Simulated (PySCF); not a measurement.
# C₂H₄Cl₄Si₂ (cyclo-(Cl2SiCH2)2): what the fields show

Input

```
{"job": {"kind": "uv", "xc": "CAM-B3LYP", "basis": "def2-SVPD", "ip": true, "nstates": 10}, "charge": 0, "multiplicity": 1}
Si    -1.225697    -0.129115    -0.370719
Cl    -2.306259     1.342192    -1.322527
Cl    -2.391969    -1.803035    -0.108028
C     -0.406924     0.461597     1.221180
Si     1.244088     0.125622     0.374826
Cl     2.376588    -1.304171     1.329685
Cl     2.364054     1.826613     0.085348
C      0.424511    -0.493303    -1.206458
H     -0.593923     1.512511     1.486837
H     -0.605971    -0.172269     2.098557
H      0.602511    -1.555469    -1.432565
H      0.634460     0.106056    -2.105146
```

Run with:

```sh
OMP_NUM_THREADS=1 python probes_run.py task.json out
```

Geometry: PBE0-D3(BJ)/def2-SVP.

Method: CAM-B3LYP/def2-SVPD, SCF density, gas phase in PySCF 2.14.0.

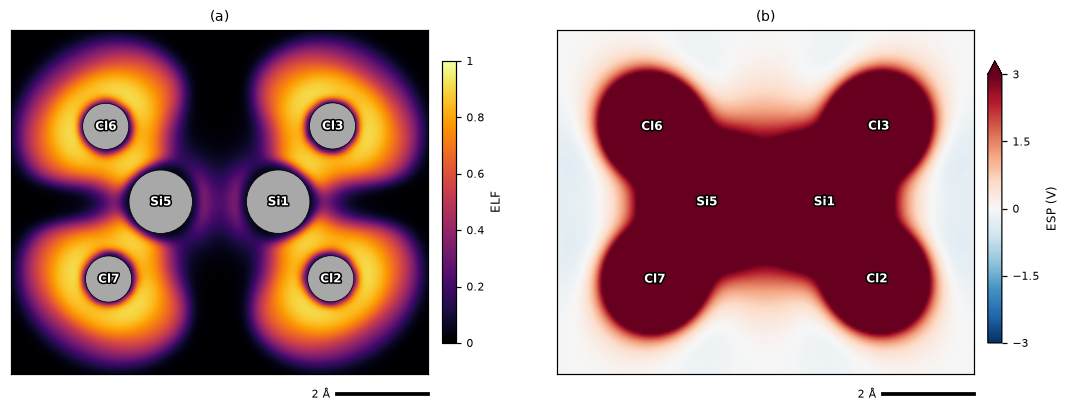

Figure 1. (a) ELF; (b) electrostatic potential on the plane of atoms Cl6, Si5 and Cl7. Grey discs cover the atomic cores in the ELF map.

Question: What do the fields say about this system?

Answer: The plane passes through Si and Cl nuclei.
Si–Cl (2.06 Å): the ELF peaks at about 0.90 between the atoms: a polar covalent bond.
The ELF also peaks beside Cl7, Cl2, Cl6 and Cl3, away from the bonds: lone-pair regions.
In this plane, outside the dense part of the molecule, the potential is most negative (−0.3 V) near Cl2 and Cl7.

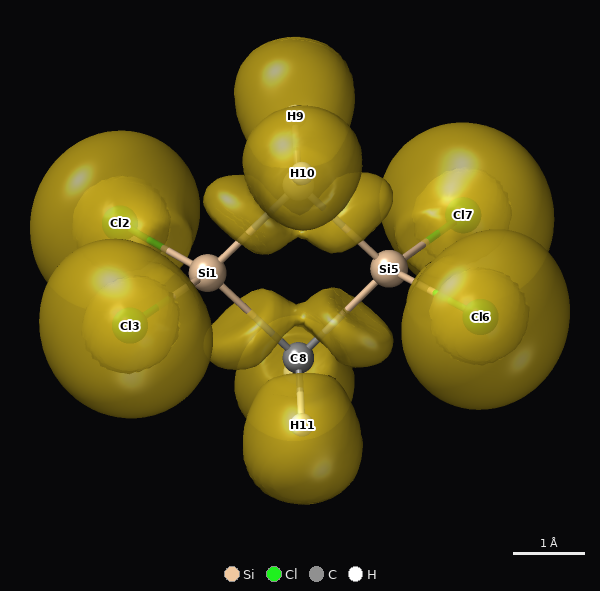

Figure 2. Isosurface of the ELF at 0.75 (yellow), seen at a tilt. Only the valence region is drawn (cores and ρ < 0.01 e/Å³ removed).

Question: What do the ELF domains correspond to?

Answer: The surface consists of four regions around hydrogen nuclei, two regions on C in which the atom's valence shell and bonds are merged and four regions on Cl in which the atom's valence shell and bonds are merged.


C–Si (1.89 Å): the ELF peaks at about 0.95 between the atoms, as expected for localised, covalent bonding.

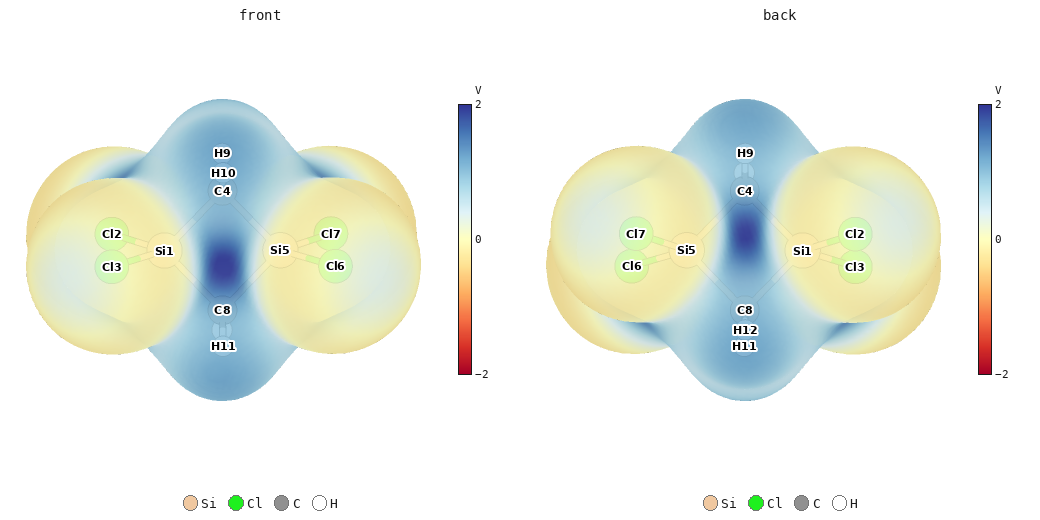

Figure 3. The electrostatic potential painted on the density surface at 0.002 e/bohr³, seen from the front and from behind; the colour scale runs from red (negative) to blue (positive).

Question: Which sites attract a positive test charge, and which a negative one?

Answer: A positive charge is drawn to the negative regions and a negative charge to the positive ones. The most negative region (about −0.3 V, or −7 kcal/mol for a unit charge) lies over Cl2, Cl3, Cl6 and Cl7, the most positive (about +1.9 V, or +44 kcal/mol for a unit charge) over Si1 and Si5. Cl2 shows a σ-hole: about +0.3 V, or +7 kcal/mol for a unit charge at the tip opposite its bond, against about −0.1 V on its flanks. Cl3 shows a σ-hole: about +0.3 V, or +7 kcal/mol for a unit charge at the tip opposite its bond, against about −0.1 V on its flanks. Cl6 shows a σ-hole: about +0.3 V, or +7 kcal/mol for a unit charge at the tip opposite its bond, against about −0.1 V on its flanks. Cl7 shows a σ-hole: about +0.3 V, or +7 kcal/mol for a unit charge at the tip opposite its bond, against about −0.1 V on its flanks.

Timing: the TDDFT CAM-B3LYP/def2-SVPD run behind this (12 atoms in its input) took 7 min of wall time on one thread of Arm Neoverse N1, with a peak memory of 1.4 GiB. The host was shared, so the time is rough.
